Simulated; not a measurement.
Be₃₂S₃₁N (charge +1): geometry relaxation (part 1 of 3)

Be₃₂S₃₁N (defect cell, 64 atoms in the cell, total charge +1), computed with DFT, PBEsol, PAW, plane waves.

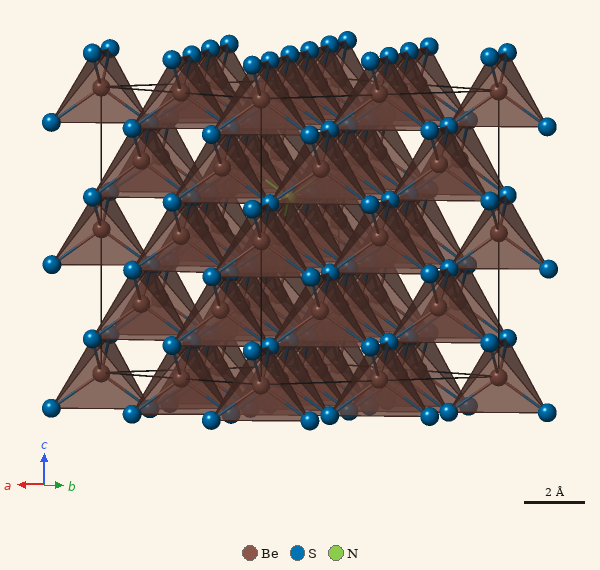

Fig. 1: The starting structure (polyhedral view of the cell of the calculation, seen at an oblique angle; polyhedra are completed across the faces of the cell).

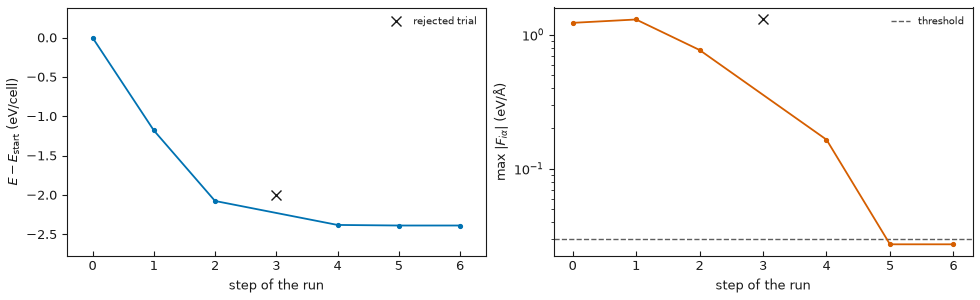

Fig. 2: Progress of the relaxation, step by step (the first geometry is step 0 here and step 1 in the log).

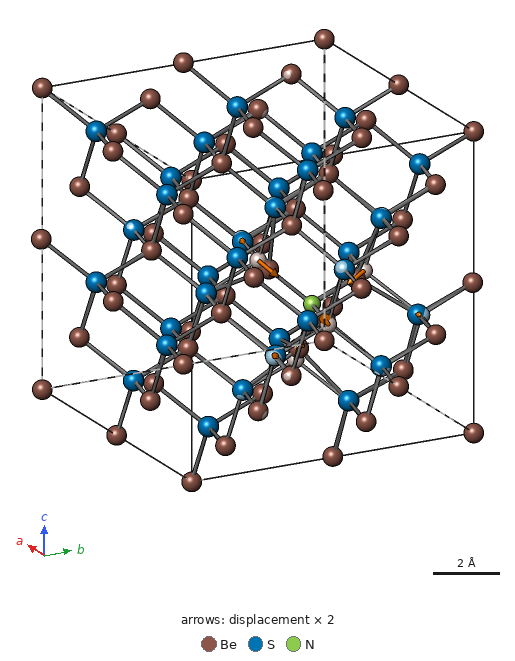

Fig. 3: Start (faint) and end (solid) with the displacements as orange arrows, magnified 2 times (ball-and-stick view of the cell of the calculation (origin shifted), seen at an oblique angle). After 6 geometry steps the energy has fallen by 2.389 eV per cell of the calculation. Largest force component: 1.2 eV/Å at the start, 0.027 eV/Å at the end. The line search rejected the trial step at point 3 (counted from 0) and went back. Be24 moves most: 0.42 Å. By element the largest moves are Be 0.42 Å, S 0.12 Å, N 0.04 Å. The cell doesn't change. Distances before and after: Be16–N64 2.109 → 1.686 Å, Be8–N64 2.101 → 1.679 Å, Be32–N64 2.085 → 1.686 Å, Be24–N64 2.061 → 1.686 Å. Among the angles that change: S41–Be8–S60 111.6° → 98.7°, S51–Be32–S63 110.8° → 99.0°, S41–Be8–N64 107.4° → 118.9°. (Atoms are counted from 1 in the order of the input.)

The input that produced these results follows, with the program's output.

### Input file
```yaml
crystal:
  lattice:
    - [9.675994, 0.000000, 0.000000]
    - [0.000000, 9.675994, 0.000000]
    - [0.000000, 0.000000, 9.675994]
  atoms:
    - { symbol: Be, position: [0.999818, 0.999297, 0.997158] }
    - { symbol: Be, position: [0.997632, 0.997689, 0.501331] }
    - { symbol: Be, position: [0.999257, 0.498399, 0.000232] }
    - { symbol: Be, position: [0.000367, 0.498996, 0.499249] }
    - { symbol: Be, position: [0.501985, 0.997782, 0.003047] }
    - { symbol: Be, position: [0.499626, 0.996758, 0.500518] }
    - { symbol: Be, position: [0.500655, 0.498904, 0.999761] }
    - { symbol: Be, position: [0.501002, 0.500615, 0.497741], spin: 0.4 }
    - { symbol: Be, position: [0.251215, 0.250555, 0.997862] }
    - { symbol: Be, position: [0.252557, 0.253182, 0.503373] }
    - { symbol: Be, position: [0.249940, 0.748558, 0.000435] }
    - { symbol: Be, position: [0.245384, 0.752162, 0.497523] }
    - { symbol: Be, position: [0.746040, 0.250815, 0.999664] }
    - { symbol: Be, position: [0.751029, 0.248622, 0.501943] }
    - { symbol: Be, position: [0.750921, 0.746585, 0.000701] }
    - { symbol: Be, position: [0.748939, 0.747878, 0.498777], spin: 0.4 }
    - { symbol: Be, position: [0.252144, 0.997063, 0.249026] }
    - { symbol: Be, position: [0.249547, 0.997378, 0.749526] }
    - { symbol: Be, position: [0.247522, 0.502344, 0.250040] }
    - { symbol: Be, position: [0.251695, 0.503671, 0.751189] }
    - { symbol: Be, position: [0.750947, 0.997906, 0.250681] }
    - { symbol: Be, position: [0.747795, 0.998516, 0.747576] }
    - { symbol: Be, position: [0.749126, 0.504503, 0.248397] }
    - { symbol: Be, position: [0.749329, 0.499188, 0.751679], spin: 0.4 }
    - { symbol: Be, position: [0.000508, 0.250285, 0.251111] }
    - { symbol: Be, position: [0.999695, 0.249219, 0.752213] }
    - { symbol: Be, position: [0.002134, 0.748182, 0.251041] }
    - { symbol: Be, position: [0.997720, 0.752483, 0.748535] }
    - { symbol: Be, position: [0.497156, 0.248822, 0.249166] }
    - { symbol: Be, position: [0.499885, 0.250598, 0.750639] }
    - { symbol: Be, position: [0.498844, 0.749063, 0.248914] }
    - { symbol: Be, position: [0.501911, 0.744011, 0.752917], spin: 0.4 }
    - { symbol: S, position: [0.122268, 0.125035, 0.126591] }
    - { symbol: S, position: [0.122410, 0.126581, 0.622673] }
    - { symbol: S, position: [0.122352, 0.623020, 0.124608] }
    - { symbol: S, position: [0.124033, 0.626974, 0.626212] }
    - { symbol: S, position: [0.625351, 0.125937, 0.126422] }
    - { symbol: S, position: [0.624508, 0.122476, 0.624397] }
    - { symbol: S, position: [0.624182, 0.621255, 0.127335] }
    - { symbol: S, position: [0.374151, 0.373596, 0.124213] }
    - { symbol: S, position: [0.372719, 0.380259, 0.625540] }
    - { symbol: S, position: [0.376708, 0.874315, 0.125661] }
    - { symbol: S, position: [0.374503, 0.878521, 0.623087] }
    - { symbol: S, position: [0.870827, 0.373651, 0.123308] }
    - { symbol: S, position: [0.873942, 0.377558, 0.623439] }
    - { symbol: S, position: [0.878415, 0.874135, 0.124299] }
    - { symbol: S, position: [0.876079, 0.869889, 0.624401] }
    - { symbol: S, position: [0.372726, 0.122291, 0.375057] }
    - { symbol: S, position: [0.373591, 0.122996, 0.876137] }
    - { symbol: S, position: [0.377891, 0.623133, 0.376816] }
    - { symbol: S, position: [0.375583, 0.622370, 0.873332] }
    - { symbol: S, position: [0.875039, 0.126468, 0.377583] }
    - { symbol: S, position: [0.879579, 0.125297, 0.875192] }
    - { symbol: S, position: [0.878265, 0.625016, 0.370826] }
    - { symbol: S, position: [0.871671, 0.620835, 0.876529] }
    - { symbol: S, position: [0.121021, 0.375451, 0.377775] }
    - { symbol: S, position: [0.123269, 0.375359, 0.873767] }
    - { symbol: S, position: [0.125909, 0.878364, 0.376045] }
    - { symbol: S, position: [0.126083, 0.875183, 0.873586] }
    - { symbol: S, position: [0.626334, 0.378417, 0.374377] }
    - { symbol: S, position: [0.624131, 0.374370, 0.879916] }
    - { symbol: S, position: [0.624484, 0.873495, 0.374742] }
    - { symbol: S, position: [0.625037, 0.871459, 0.875700] }
    - { symbol: N, position: [0.626747, 0.621257, 0.627343], spin: 0.4 }
  symmetry: { detect: false }
kpoints:
  mp_grid: { grid: [1, 1, 1], shift: [0.25, 0.25, 0.25] }
hamiltonian:
  xc: pbesol
total_charge: 1
magnetization:
  spin_polarized: true
scf:
  occupations: { method: fermi_dirac, width: 0.01 }
relax:
  f_tol: 0.03
  max_steps: 80
  escape_saddle: false
  adjacent_minimum: "off"
output:
  forces: true
  eigenvalues: true
  populations: true
  charged_corrections: { epsilon: 7.1 }
```

Launched with:
```bash
dft run in.yaml --threads 8 --pin off --max-ram 17100MiB --runs-dir r --events-out ev --progress --plain
```

### What the program printed
```
Pseudopotentials: kind: paw
Functional definition: PBEsol
  exchange = pbesol_x
  correlation = pbesol_c
Crystal: 64 atoms, lattice volume = 905.914 Å³
Basis set: ecut = 420 eV, 17773 PW (Γ), exchange–correlation on 144×144×144 points (8 copies of the dense FFT grid, shifted against one another)
Bands: 192, of which v1, the nominal top of the filled ones, is band 127 counted from 1 (126 counted from 0)
Symmetry: 1 space group operations
k-points: 1
Non-local potential: Be, projectors of the file, l = 0: 2, l = 1: 2, l = 2: 1
Non-local potential: S, projectors of the file, l = 0: 2, l = 1: 2, l = 2: 2
Non-local potential: N, projectors of the file, l = 0: 2, l = 1: 2, l = 2: 1
PAW form: soft (Blöchl's): semilocal exchange-correlation on the pseudo side does not see the compensation charge
PAW frozen core: Be, regenerated for the run's functional, and the local potential with it (the file was generated under x = pbe(κ = 0.804, μ = 0.2195149727645171), c = pbe(β = 0.06672455060314922))
PAW frozen core: S, regenerated for the run's functional, and the local potential with it (the file was generated under x = pbe(κ = 0.804, μ = 0.2195149727645171), c = pbe(β = 0.06672455060314922))
PAW frozen core: N, regenerated for the run's functional, and the local potential with it (the file was generated under x = pbe(κ = 0.804, μ = 0.2195149727645171), c = pbe(β = 0.06672455060314922))
PAW one-centre angular grid: Be, 110 points (default); XC on 64 Gauss nodes
PAW one-centre angular grid: S, 110 points (default); XC on 64 Gauss nodes
PAW one-centre angular grid: N, 110 points (default); XC on 64 Gauss nodes
Initial density: superposition of atomic densities (chi_scale 0.1, normalization cell, long waves kept (reshape's long-wave potential 0.14 eV rms))
Starting moments: Σ|m| = 2 μB on 5 of 64 sites
Initial wavefunctions: pseudopotential atomic-orbital guess
Functional: x = pbesol(κ = 0.804, μ = 0.12345679012345678), c = pbesol(β = 0.046)
SCF iter   1: F=—  HF=-30777.409989 eV  |F-HF|=—  |Δ(HF+E_count)|=         —  Δρ=2.57e-2 (↑2.24e-2 ↓2.57e-2)  dr2=2.04e1  dr2_m=4.99e-1  M=2.000 μB ∫|m|=2.071 μB  β_m=0.30  ethr=3.10e-3  ⟨swp⟩=7.0  Hψ=1932  notcnv=0  defer=71
preconditioner: auto → Resta (q_TF=auto, 2.207 Å⁻¹)  ε∞=4.1  [insulator: Δε(μ)=0.124 eV  Ē_g=11.161 eV  σ=0.010 eV  W_gap=1.00  n_scr=170 (ndim 8)  ℏωp=19.7 eV  f_vac=0.000  D(μ)=0.43/eV (n_scr^D=0)  ε∞_Penn≈4.1]
spin=Collinear: Resta preconditioning applied to the charge; magnetization (m = ρ↑ − ρ↓) channel mixes plain (no charge-response kernel on spin).
SCF iter   2: F=—  HF=-30774.764783 eV  |F-HF|=—  |Δ(HF+E_count)|=    2.65e0  Δρ=1.69e-2 (↑1.69e-2 ↓1.64e-2)  dr2=9.85e0  dr2_m=4.87e-2  M=1.994 μB ∫|m|=2.023 μB  β_m=0.30  ethr=3.10e-3  ⟨swp⟩=2.0  Hψ=447  notcnv=0  defer=85
SCF iter   3: F=—  HF=-30773.534665 eV  |F-HF|=—  |Δ(HF+E_count)|=    1.23e0  Δρ=1.45e-2 (↑1.18e-2 ↓1.45e-2)  dr2=6.39e0  dr2_m=1.86e-1  M=2.000 μB ∫|m|=2.049 μB  β_m=0.30  ethr=3.10e-3  ⟨swp⟩=2.0  Hψ=549  notcnv=0  defer=101
SCF iter   4: F=—  HF=-30772.177175 eV  |F-HF|=—  |Δ(HF+E_count)|=    1.36e0  Δρ=5.14e-3 (↑2.63e-3 ↓5.14e-3)  dr2=1.12e0  dr2_m=3.63e-2  M=1.995 μB ∫|m|=2.034 μB  β_m=0.30  ethr=2.52e-3  ⟨swp⟩=3.0  Hψ=621  notcnv=0  defer=116
SCF iter   5: F=—  HF=-30772.162171 eV  |F-HF|=—  |Δ(HF+E_count)|=   1.50e-2  Δρ=4.37e-3 (↑1.64e-3 ↓4.37e-3)  dr2=3.24e-1  dr2_m=4.78e-2  M=2.000 μB ∫|m|=2.047 μB  β_m=0.30  ethr=4.41e-4  ⟨swp⟩=2.0  Hψ=370  notcnv=0  defer=116
SCF iter   6: F=—  HF=-30772.179492 eV  |F-HF|=—  |Δ(HF+E_count)|=   1.73e-2  Δρ=2.33e-3 (↑1.24e-3 ↓2.33e-3)  dr2=7.94e-2  dr2_m=2.04e-2  M=2.000 μB ∫|m|=2.051 μB  β_m=0.30  ethr=1.28e-4  ⟨swp⟩=2.0  Hψ=463  notcnv=0  defer=116
SCF iter   7: F=—  HF=-30772.189912 eV  |F-HF|=—  |Δ(HF+E_count)|=   1.04e-2  Δρ=1.01e-3 (↑1.01e-3 ↓7.56e-4)  dr2=5.26e-3  dr2_m=5.43e-3  M=2.000 μB ∫|m|=2.060 μB  β_m=0.30  ethr=3.13e-5  ⟨swp⟩=2.0  Hψ=303  notcnv=0  defer=116
SCF iter   8: F=—  HF=-30772.195302 eV  |F-HF|=—  |Δ(HF+E_count)|=   5.39e-3  Δρ=7.29e-4 (↑7.07e-4 ↓7.29e-4)  dr2=2.37e-4  dr2_m=4.23e-3  M=2.000 μB ∫|m|=2.069 μB  β_m=0.30  ethr=2.07e-6  ⟨swp⟩=2.0  Hψ=550  notcnv=0  defer=116
SCF iter   9: F=—  HF=-30772.197825 eV  |F-HF|=—  |Δ(HF+E_count)|=   2.52e-3  Δρ=6.50e-4 (↑5.55e-4 ↓6.50e-4)  dr2=4.66e-4  dr2_m=2.99e-3  M=2.000 μB ∫|m|=2.077 μB  β_m=0.30  ethr=9.34e-8  ⟨swp⟩=2.0  Hψ=524  notcnv=0  defer=116
SCF iter  10: F=—  HF=-30772.199402 eV  |F-HF|=—  |Δ(HF+E_count)|=   1.58e-3  Δρ=4.63e-4 (↑4.57e-4 ↓4.63e-4)  dr2=3.55e-5  dr2_m=1.74e-3  M=2.000 μB ∫|m|=2.085 μB  β_m=0.30  ethr=9.34e-8  ⟨swp⟩=2.0  Hψ=524  notcnv=0  defer=116
Mixer restart at iter 10: flushing history
spin-set hold released at iteration 10 (site moments contracting): the magnetisation degrees of freedom join the quasi-Newton model from the next iteration; the mixer history was flushed
SCF iter  11: F=—  HF=-30772.200394 eV  |F-HF|=—  |Δ(HF+E_count)|=   9.91e-4  Δρ=4.43e-4 (↑3.62e-4 ↓4.43e-4)  dr2=2.95e-4  dr2_m=1.33e-3  M=2.000 μB ∫|m|=2.091 μB  β_m=0.65  ethr=8.86e-9  ⟨swp⟩=15.5  Hψ=2567  notcnv=0
SCF iter  12: F=—  HF=-30772.201614 eV  |F-HF|=—  |Δ(HF+E_count)|=   1.22e-3  Δρ=2.57e-4 (↑2.57e-4 ↓2.17e-4)  dr2=4.81e-4  dr2_m=3.73e-4  M=2.000 μB ∫|m|=2.102 μB  β_m=0.82  ethr=1.40e-8  ⟨swp⟩=3.0  Hψ=734  notcnv=0
SCF iter  13: F=—  HF=-30772.202191 eV  |F-HF|=—  |Δ(HF+E_count)|=   5.77e-4  Δρ=9.54e-5 (↑3.74e-5 ↓9.54e-5)  dr2=3.11e-4  dr2_m=1.46e-5  M=2.000 μB ∫|m|=2.120 μB  β_m=0.86  ethr=1.40e-8  ⟨swp⟩=3.0  Hψ=822  notcnv=0  defer=8
SCF iter  14: F=—  HF=-30772.202181 eV  |F-HF|=—  |Δ(HF+E_count)|=   1.00e-5  Δρ=3.72e-5 (↑1.29e-5 ↓3.72e-5)  dr2=1.78e-5  dr2_m=3.15e-6  M=2.000 μB ∫|m|=2.119 μB  β_m=0.91  ethr=8.86e-9  ⟨swp⟩=7.0  Hψ=1774  notcnv=0
SCF iter  15: F=—  HF=-30772.202181 eV  |F-HF|=—  |Δ(HF+E_count)|=   5.85e-7  Δρ=2.46e-5 (↑6.11e-6 ↓2.46e-5)  dr2=1.14e-5  dr2_m=1.12e-6  M=2.000 μB ∫|m|=2.118 μB  β_m=0.96  ethr=7.00e-9  ⟨swp⟩=4.0  Hψ=1177  notcnv=0
SCF iter  16: F=-30772.202180 eV  HF=-30772.202181 eV  |F-HF|=1.02e-6  |Δ(HF+E_count)|=   2.33e-7  Δρ=7.50e-6 (↑2.15e-6 ↓7.50e-6)  dr2=1.23e-6  dr2_m=8.88e-8  M=2.000 μB ∫|m|=2.118 μB  ethr=4.49e-9  ⟨swp⟩=4.0  Hψ=1003  notcnv=0
SCF 1 converged in 16 iterations: F = -30772.202180 eV  dr2 = 1.23e-6
  greatest PAW one-centre occupation: 0.848 electrons in one spin orbital (limit 2), on the S atom at site 60 (counted from 0), in its partial waves of l = 0
relax step   1: F+E_penalty+E_count = -30772.20217991 eV  Δ(F+E_penalty+E_count) = +0.000e0 eV  max|allowed force component| = 1.228e0 eV/Å  Δτ_max = 0.0000 Å  (16 SCF iters, dr2 threshold 2.25e-5 eV, accepted)
Initial density: handed on by an earlier stage of this run
Starting moments: Σ|m| = 2 μB on 5 of 64 sites; this step starts from the density that it was given
Initial wavefunctions: those handed on with the density
iter 1 solved again at ethr=1.27e-3 eV; its pass at ethr=3.10e-3 eV (dr2=3.23e0 eV) is discarded
SCF iter   1: F=—  HF=-30773.617931 eV  |F-HF|=—  |Δ(HF+E_count)|=         —  Δρ=1.13e-2 (↑2.65e-3 ↓1.13e-2)  dr2=3.24e0  dr2_m=2.59e-1  M=1.953 μB ∫|m|=2.127 μB  β_m=0.30  ethr=1.27e-3  ⟨swp⟩=1.0  Hψ=1415  notcnv=0  defer=81
preconditioner: auto → Resta (q_TF=auto, 2.207 Å⁻¹)  ε∞=4.2  [insulator: Δε(μ)=0.082 eV  Ē_g=11.049 eV  σ=0.010 eV  W_gap=0.97  n_scr=170 (ndim 8)  ℏωp=19.7 eV  f_vac=0.000  D(μ)=4.65/eV (n_scr^D=18)  ε∞_Penn≈4.2]
spin=Collinear: Resta preconditioning applied to the charge; magnetization (m = ρ↑ − ρ↓) channel mixes plain (no charge-response kernel on spin).
relax step   2: F+E_penalty+E_count = -30773.38103510 eV  Δ(F+E_penalty+E_count) = -1.179e0 eV  max|allowed force component| = 1.301e0 eV/Å  Δτ_max = 0.1805 Å  (8 SCF iters, dr2 threshold 9.42e-5 eV, accepted)
preconditioner: auto → Resta (q_TF=auto, 2.207 Å⁻¹)  ε∞=4.2  [insulator: Δε(μ)=0.055 eV  Ē_g=11.054 eV  σ=0.010 eV  W_gap=0.88  n_scr=170 (ndim 8)  ℏωp=19.7 eV  f_vac=0.000  D(μ)=17.33/eV (n_scr^D=92)  ε∞_Penn≈4.2]
spin=Collinear: Resta preconditioning applied to the charge; magnetization (m = ρ↑ − ρ↓) channel mixes plain (no charge-response kernel on spin).
relax step   3: F+E_penalty+E_count = -30774.27892761 eV  Δ(F+E_penalty+E_count) = -8.979e-1 eV  max|allowed force component| = 7.705e-1 eV/Å  Δτ_max = 0.1948 Å  (8 SCF iters, dr2 threshold 1.00e-4 eV, accepted)
preconditioner: auto → Resta (q_TF=auto, 2.207 Å⁻¹)  ε∞=4.2  [insulator: Δε(μ)=0.062 eV  Ē_g=11.059 eV  σ=0.010 eV  W_gap=0.91  n_scr=170 (ndim 8)  ℏωp=19.7 eV  f_vac=0.000  D(μ)=15.51/eV (n_scr^D=80)  ε∞_Penn≈4.2]
spin=Collinear: Resta preconditioning applied to the charge; magnetization (m = ρ↑ − ρ↓) channel mixes plain (no charge-response kernel on spin).
relax step   4: F+E_penalty+E_count = -30774.19729434 eV  Δ(F+E_penalty+E_count) = +8.163e-2 eV  max|allowed force component| = 1.317e0 eV/Å  Δτ_max = 0.1950 Å  (7 SCF iters, dr2 threshold 1.00e-4 eV, rejected (line search))
preconditioner: auto → Resta (q_TF=auto, 2.207 Å⁻¹)  ε∞=4.2  [insulator: Δε(μ)=0.066 eV  Ē_g=11.039 eV  σ=0.010 eV  W_gap=0.93  n_scr=170 (ndim 8)  ℏωp=19.7 eV  f_vac=0.000  D(μ)=13.53/eV (n_scr^D=80)  ε∞_Penn≈4.2]
spin=Collinear: Resta preconditioning applied to the charge; magnetization (m = ρ↑ − ρ↓) channel mixes plain (no charge-response kernel on spin).
SCF iter   8: F=-30774.583763 eV  HF=-30774.583763 eV  |F-HF|=7.64e-9  |Δ(HF+E_count)|=   3.21e-8  Δρ=5.73e-7 (↑5.46e-7 ↓5.73e-7)  dr2=1.63e-8  dr2_m=5.97e-10  M=1.877 μB ∫|m|=1.948 μB  β_m=0.90  ethr=3.94e-11  ⟨swp⟩=12.0  Hψ=1954  notcnv=0
SCF iter   9: F=-30774.583763 eV  HF=-30774.583763 eV  |F-HF|=5.68e-10  |Δ(HF+E_count)|=  8.33e-10  Δρ=2.06e-7 (↑1.40e-7 ↓2.06e-7)  dr2=1.46e-9  dr2_m=6.96e-11  M=1.877 μB ∫|m|=1.948 μB  ethr=6.43e-12  ⟨swp⟩=1.0  Hψ=892  notcnv=0
SCF 5 converged in 9 iterations: F = -30774.583763 eV  dr2 = 1.46e-9
  greatest PAW one-centre occupation: 0.847 electrons in one spin orbital (limit 2), on the S atom at site 40 (counted from 0), in its partial waves of l = 0
relax step   5: F+E_penalty+E_count = -30774.58376275 eV  Δ(F+E_penalty+E_count) = -3.048e-1 eV  max|allowed force component| = 1.651e-1 eV/Å  Δτ_max = 0.0975 Å  (9 SCF iters, accepted)
```

A run of the calculation behind this (64 atoms in its input, 2 SCF iterations) took 5.5 s (wall time) on one NVIDIA GB200 GPU, with 8 threads of Arm Neoverse V2. The host was shared with other jobs. The program was a development build.
